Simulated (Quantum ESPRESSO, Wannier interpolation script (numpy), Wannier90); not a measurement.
# 1T TiBr2 monolayer: anomalous Hall and Nernst conductivities from Wannier functions, part 3 of 3

Wanted: a Wannier model of 1T TiBr2 monolayer with spin–orbit coupling, checked against the run, and its Hall response.

Quantum ESPRESSO and Wannier90; PBE, plane waves, spinors with spin–orbit coupling; Wannier interpolation.

So far. Step 3 (Relaxation): Over 3 geometries the lattice constant goes from 3.735 to 3.735 Å and the thickness between the outer atoms from 3.20 to 3.20 Å; the total force ends at 0.014 eV/Å. Step 4 (Self-consistent run): The run ends ferromagnetic, in the typed pattern.

## (11) Interpolation on dense meshes

Level of this step: Wannier interpolation of PBE plane-wave DFT on spinors with spin-orbit coupling, PseudoDojo norm-conserving fully relativistic potentials; rigid bands, intrinsic parts; majority spin along the axis (Wannier interpolation script (numpy)).

The Berry curvature peaks sharply where spin–orbit coupling splits states near the Fermi energy, so the sum is repeated on finer meshes, and a temperature smooths the occupation step.

A script takes Wannier90's subspace and gauge as they are, with no iterations of its own, and reads the exact spin matrices. Pairs of states closer than 0.02 eV are damped in the spin and orbital sums (the key broadening serves the optics alone). Meshes are rounded to multiples of the Wannier mesh, and the results are averaged over the point group, which imposes its zeros and equalities. The cell holds 16.2 Å along the normal, vacuum included. Logs give S/cm of that cell; tables and results give the sheet's conductance, and components with a current or field along the normal have no meaning. The axis is that of the majority spin, which the programs print as a positive magnetization.

The input, berry.in:

```
seed = w
model = wannier90
reduce_mesh = true
fermi_energy = 0.72260
temperature = 300
threads = 4
electrons = 18
moments = 0.000 0.000 1.525  -0.000 0.000 0.005  -0.000 0.000 0.005
meshes = 52 52 1  108 108 1  160 160 1
outer_window = -16.69 17.73
frozen_window = -16.69 2.89
broadening = 0.1
plane = -0.5 -0.5 -0.0  1 0 0  0 1 0
plane_points = 61
node_window = 0.2
node_mesh = 14
filled_bands = 18
```

On the command line:

```sh
> python berry.py berry.in
```

What it wrote:

```text
Wannier interpolation of Berry-phase quantities

 bands 94, functions 28, k-points 16 (4 4 1), neighbours 8
 states in the outer window: 78 to 93; frozen: 23 to 27
 subspace: Omega_I = 32.3889 A^2 [...]; least singular value of the projections 2.66e-01; [...]; share on the trial orbitals 0.9731
 total spread 37.4776 A^2
   n      centre (A)                     spread (A^2)
   1    0.0000    0.0000    8.1150     3.0814
   2    0.0000    0.0000    8.1150     1.7297
   3    0.0000    0.0000    8.1150     1.1813
   4    0.0000    0.0000    8.1150     2.5041
   5    0.0000    0.0000    8.1150     1.1550
   6    0.0000    0.0000    8.1150     1.2608
[...]
sums are averaged over 12 operations of the point group (6 with time reversal)
 Fermi level of the model for 18 electrons at 300 K: 0.7226 eV (+0 meV from the typed one)
 model ready after 1 s

 anomalous Hall conductivity at the Fermi level (S/cm)
   mesh            T = 0: yz          zx          xy    |  T: yz          zx          xy       seconds   points summed
   52   52    1          0.0         0.0       122.8  |         0.0         0.0       117.5       1.2      2704
  108  108    1          0.0         0.0       118.0  |         0.0         0.0       114.9       0.6      1200
  160  160    1          0.0         0.0       116.9  |         0.0         0.0       114.3       1.1      2464
 mesh 52 52 1: spin Hall z:xy x:yz y:zx     -53.6      -0.3       1.0; orbital    -129.0     -93.9     -37.3; Nernst   0.000   0.000   0.308
 mesh 108 108 1: spin Hall z:xy x:yz y:zx     -52.6      -0.3       1.0; orbital    -120.4     -94.0     -41.0; Nernst   0.000   0.000   0.308
 mesh 160 160 1: spin Hall z:xy x:yz y:zx     -52.2      -0.3       1.0; orbital    -122.6     -94.0     -40.0; Nernst   0.000   0.000   0.314
 largest part removed by the averaging on the shifted mesh 52 52 1 (noise of model and mesh): ahc 0, shc 0, ohc 6

 at the Fermi level, T = 300 K: states below 18.000, density of states 2.395 /eV a cell
 anomalous Nernst conductivity yz zx xy (A/(m K)):     0.000     0.000     0.314
 plasma energies xx yy zz (eV):    1.432    1.432    0.000
 spin moment of the model (muB):    0.000    0.000    1.999
 orbital moment about the atoms (muB):   0.0000   0.0000  -0.0334
 spin Hall conductivity ((hbar/e) S/cm); rows current, columns field
   x         4.3        0.0        0.0
             0.0       -4.3       -0.3
             0.0       -1.0        0.0
   y         0.0       -4.3        0.3
            -4.3        0.0        0.0
             1.0        0.0        0.0
   z         0.0      -52.2        0.0
            52.2        0.0        0.0
             0.0        0.0        0.0
 orbital (atom-centred) Hall conductivity ((hbar/e) S/cm); rows current, columns field
   x      -227.7        0.0        0.0
             0.0      227.7      -94.0
             0.0       40.0        0.0
   y         0.0      227.7       94.0
           227.7        0.0        0.0
           -40.0        0.0        0.0
   z         0.0     -122.6        0.0
           122.6        0.0        0.0
             0.0        0.0        0.0
[...]
curvature map on 61 x 61 points: largest |Omega| x y z (A^2)        0.4        0.4      406.9

 touching points of neighbouring bands within 0.2 eV: 0 found (0 s; the search isn't exhaustive)
    k (fractional)              lower band  E-EF (eV)  Chern number

 hybrid Wannier centres of the lowest 18 bands of the model
   normal  place   least direct gap (eV)   Chern number
   b3      0.0          0.031                  2

 done after 6 s
```

Wall time 6.9 s (4 threads of Arm Neoverse V1, shared host); peak memory 0.14 GiB.

The model follows the run's bands within 1.5 eV of the Fermi energy to 8.5 meV r.m.s. and 46 meV at worst, inside the 50 and 400 meV that were set as limits.

On the meshes from coarse to fine the Hall conductance at 300 K reads 0.492, 0.481 and 0.479 e²/h. The last step changes it by under 1 %, so at the Fermi energy the sum has settled for this model.

On the meshes from coarse to fine the spin Hall component z:xy at 300 K reads -0.225, -0.220 and -0.219 (hbar/e) e²/h. The last step changes it by under 1 %, so at the Fermi energy the sum has settled for this model.

Hybrid Wannier centre against k along the second vector; 7 of 18 lines; values in fraction of the first vector:

```csv
k along the second vector,1,2,3,4,5,6,7
0.0,0,0.203,0.206,0.333,0.34,0.359,0.368
0.2,0.168,0.206,0.259,0.334,0.347,0.367,0.37
0.4,0.198,0.206,0.337,0.345,0.358,0.376,0.421
0.6,0.0130,0.0430,0.201,0.206,0.337,0.346,0.358
0.8,0.127,0.206,0.222,0.334,0.342,0.361,0.371
1.0,0,0.203,0.206,0.333,0.34,0.359,0.368
```

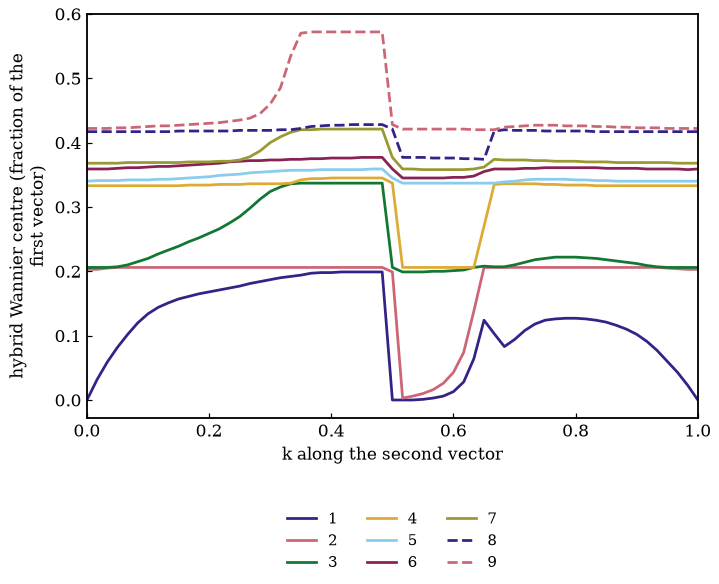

Hybrid Wannier centre against k along the second vector.

The flow of the hybrid Wannier centres of the lowest 18 bands gives Chern number 2; the Fermi energy cuts bands, so no quantised response follows.

T = 300 K, mesh [160, 160, 1]. Anomalous Hall conductivity, xy against shift of the Fermi energy, zero at the neutral filling:

| shift of the Fermi energy (eV) | anomalous Hall conductivity, xy (e²/h) |
| --- | --- |
| -1.4 | 0 |
| -1.2 | 1.0e-3 |
| -1.0 | 0.005 |
| -0.8 | 0.008 |
| -0.6 | -0.279 |
| -0.4 | 0.104 |
| -0.2 | 0.155 |
| 0.0 | 0.479 |
| 0.2 | 0.109 |
| 0.4 | -0.003 |
| 0.6 | -0.002 |
| 0.8 | -0.003 |
| 1.0 | -0.038 |
| 1.2 | -0.0300 |
| 1.4 | 0.500 |

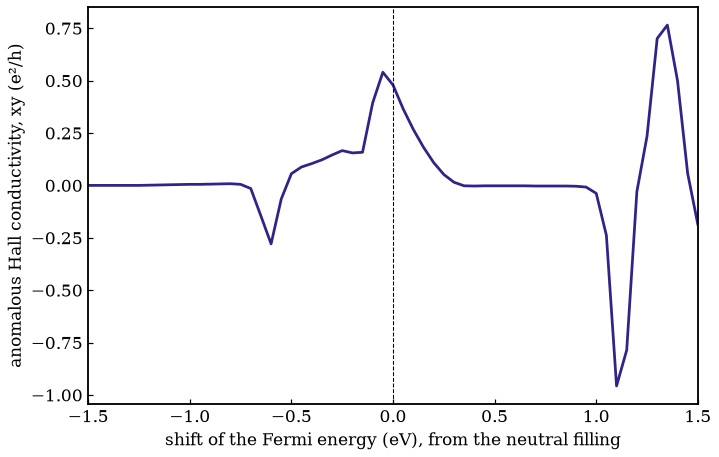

Anomalous Hall conductivity, xy against shift of the Fermi energy.

T = 300 K, mesh [160, 160, 1]. The spin Hall conductivity, z:xy by shift of the Fermi energy, zero at the neutral filling:

| shift of the Fermi energy (eV) | spin Hall conductivity, z:xy ((hbar/e) e²/h) |
| --- | --- |
| -1.50 | 0.001 |
| -1.25 | 0.001 |
| -1.00 | -0.001 |
| -0.75 | -0.003 |
| -0.50 | -0.034 |
| -0.25 | -0.083 |
| 0.00 | -0.219 |
| 0.25 | -0.023 |
| 0.50 | -0.003 |
| 0.75 | -0.004 |
| 1.00 | 0.003 |
| 1.25 | 0.323 |
| 1.50 | -0.01 |

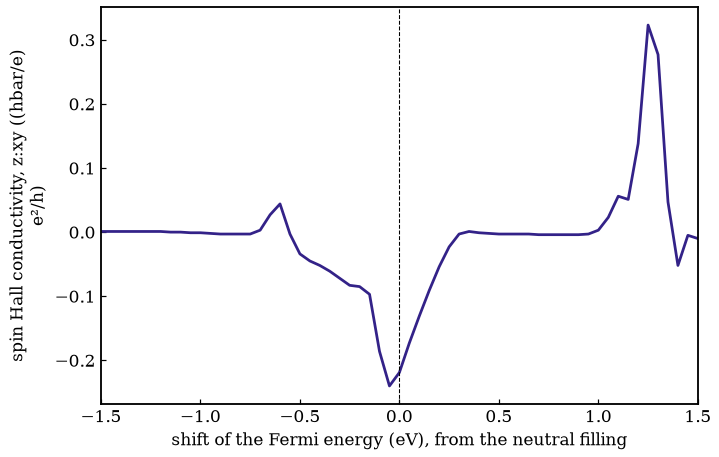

Spin Hall conductivity, z:xy against shift of the Fermi energy.

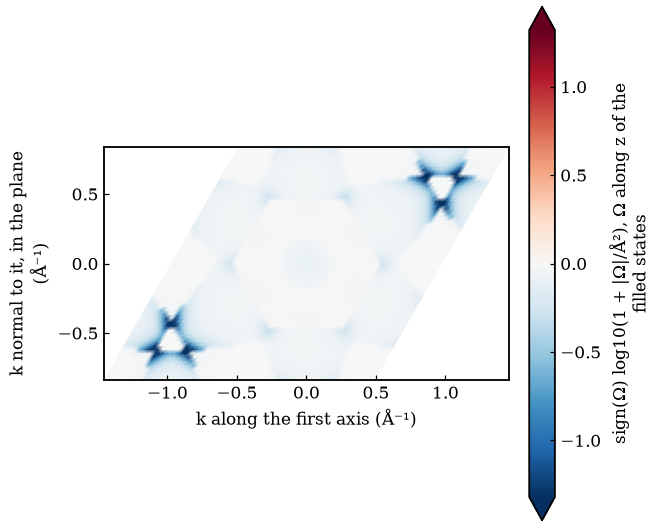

Sign(Ω) log10(1 + |Ω|/Å²), Ω along z of the filled states over k along [1.0, 0.0, 0.0] and k along [0.0, 1.0, 0.0].

## (12) Spin Hall conductivity by postw90

postw90 gives one component by its own formula, as a check of size and sign.

The input, w.win:

```
(the same file with)
berry = true
berry_task = shc
shc_method = qiao
berry_kmesh = 48 48 1
shc_alpha = 1
shc_beta = 2
shc_gamma = 3
kubo_adpt_smr = false
kubo_smr_fixed_en_width = 0.1
fermi_energy_min = -0.2774
fermi_energy_max = 1.7226
fermi_energy_step = 0.1
```

On the command line:

```sh
> OMP_NUM_THREADS=1 mpirun -n 4 postw90.x w > shc.out
```

What it wrote:

```text
[excerpt: banners, tables of k-points and intermediate centres left out]
                                    SYSTEM
                                    ------
                              Lattice Vectors (Ang)
                    a_1     3.735333   0.000000   0.000000
                    a_2    -1.867667   3.234894   0.000000
                    a_3     0.000000   0.000000  16.230000
                   Unit Cell Volume:     196.11367  (Ang^3)
                        Reciprocal-Space Vectors (Ang^-1)
                    b_1     1.682095   0.971158  -0.000000
                    b_2     0.000000   1.942316   0.000000
                    b_3     0.000000  -0.000000   0.387134
 *----------------------------------------------------------------------------*
 |   Site       Fractional Coordinate          Cartesian Coordinate (Ang)     |
 +----------------------------------------------------------------------------+
 | ti   1   0.00000   0.00000   0.50000   |    0.00000   0.00000   8.11500    |
 | br   1   0.33333   0.66667   0.59847   |   -0.00000   2.15660   9.71313    |
 | br   2   0.66667   0.33333   0.40153   |    1.86767   1.07830   6.51687    |
 *----------------------------------------------------------------------------*
 *-------------------------------- POSTW90 -----------------------------------*
 |  Number of Wannier Functions               :                28             |
 |  Number of electrons per state             :                 1             |
 |  Scissor shift applied to conduction bands :             0.000             |
 |  Number of valence bands                   :       not defined             |
 |  Fermi energy     :      21 steps from   -0.277 to    1.723 eV             |
 |  Output verbosity (1=low, 5=high)          :                 1             |
[... cut ...]
 | Completeness relation is fully satisfied [Eq. (B1), PRB 56, 12847 (1997)]  |
 +----------------------------------------------------------------------------+
 |                  b_k Vectors (Ang^-1) and Weights (Ang^2)                  |
 |                  ----------------------------------------                  |
 |            No.         b_k(x)      b_k(y)      b_k(z)        w_b           |
 |            ---        --------------------------------     --------        |
 +----------------------------------------------------------------------------+
 |                           b_k Directions (Ang^-1)                          |
 |                           -----------------------                          |
 |            No.           x           y           z                         |
 |            ---        --------------------------------                     |
 +----------------------------------------------------------------------------+
 Reading restart information from file w.chk :
 written on   at 23:28:52 ... done
 Reading overlaps from w.mmn in get_AA_R
 Computed and read Wannier centres different. This can happen for guiding_centres=T
 Reading spin matrices from w.spn in get_SS_R : Created
 Reading spin matrices from w.spn in get_SHC_R : Created
 Reading overlaps from w.mmn in get_SHC_R
 Properties calculated in module  b e r r y
   * Spin Hall Conductivity
     Qiao's SHC (Phys.Rev.B 98.214402)
     Fermi energy scan
 Calculation started
   k-points       wall      diff
 Interpolation grid: 48 48 1
 Using fixed smearing
       fixed smearing width    0.100 eV
 Output data files related to Spin Hall conductivity:
   * w-shc-fermiscan.dat
 All done: postw90 exiting
```

T = 0 K, mesh [48, 48, 1]. The spin Hall conductivity, z:xy by shift of the Fermi energy, zero at the Fermi energy typed for the model:

```csv
shift of the Fermi energy (eV),"spin Hall conductivity, z:xy ((hbar/e) e²/h)"
-1.000,0
-0.900,-0.001
-0.800,-0.002
-0.700,-0.002
-0.600,0.005
-0.500,-0.034
-0.400,-0.04
-0.300,-0.05
-0.200,-0.068
-0.100,-0.1
0.000,-0.112
0.100,-0.083
0.200,-0.037
0.300,0.005
0.400,0.001
0.500,0
0.600,-0.001
0.700,-0.002
0.800,-0.002
0.900,-0.003
1.000,-0.002
```

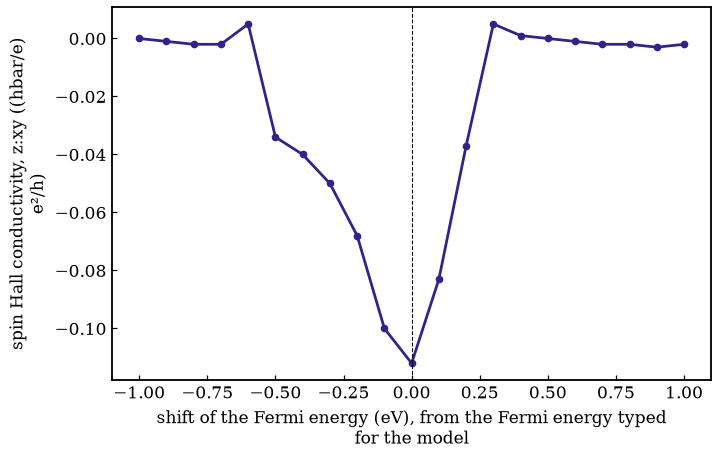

Spin Hall conductivity, z:xy against shift of the Fermi energy.

The scan is centred on the Fermi energy typed for the model. At zero temperature and on this coarse mesh it is a rough check: at zero shift it gives -0.112 against -0.219 from the script's dense sum.

## (13) Size in conductance quanta

The log gives 114.3 S/cm for a cell 16.23 Å high. A sheet's conductance is that value times the height: 114.3 S/cm × 16.23×10⁻⁸ cm = 1.855×10⁻⁵ S. One quantum is e²/h = 3.874×10⁻⁵ S, so the sheet carries 0.479 e²/h, whatever the vacuum.

## (14) Results

```json
{
  "state": "ferromagnetic",
  "anomalous Hall conductivity at 300 K, σ_xy": "0.479 e²/h",
  "anomalous Nernst conductivity at 300 K": "0.51 nA/K, in doubt",
  "spin Hall conductivity z:xy (spin:current,field) at 300 K": "-0.219 (hbar/e) e²/h",
  "Wannier functions": "28, miss along the path 8.5 meV r.m.s. near the Fermi energy",
  "index from the hybrid centres": "Chern number 2"
}
```

In words: At 300 K the intrinsic Hall conductivity of the sheet is 0.479 e²/h. The spin Hall conductivity z:xy is -0.219 (hbar/e) e²/h. Within ±1.0 eV this spin Hall component is largest in size, about -0.24, with the Fermi energy shifted by -0.05 eV, and it changes sign in that range; away from zero shift the mesh wasn't checked. The flow of the hybrid Wannier centres of the lowest 18 bands gives Chern number 2; the Fermi energy cuts bands, so no quantised response follows. Semilocal functionals can invert narrow gaps falsely. In doubt: the Nernst value (not checked against a second model). A shift of the Fermi energy by ±0.1 eV moves the largest component between 0.267 and 0.54 e²/h, so doping, disorder or another functional can change it much. The curvature is concentrated in small spots (up to 407 Å² on the map), which is why the sums need dense meshes. In the results only the spin Hall component with the spin along the moments is given; where spin–orbit splittings are small, it also hangs on the damping of close pairs (0.02 eV here). Only the intrinsic part is computed; wherever there are carriers, scattering adds side-jump and skew parts of either sign. The typed magnetic state was kept; it was not shown to be the lowest, and a real sample may order otherwise. Without a Hubbard U, semilocal functionals describe the d shells of such compounds poorly.

[Logs and program files are shortened in this print: banners, set-up blocks, solver, clock and traceback lines can be left out without a mark of their own.]

[Logs are printed without paths, hosts, clocks, repeated set-up lines and the standing remarks that a program may print on its own settings, such as how far it seeks lower states.]

[Hosts, paths, dates, database ids (printed as entryN), source tags and the programs' standing remarks are cut or masked in the printed files.]

[Where a cell is said to come from a database of computed structures, the database is the Materials Project.]

[Lattice constants of own cells that a recipe calls measured were typed without a cited source.]

[This study's Quantum ESPRESSO runs used version 7.5.]
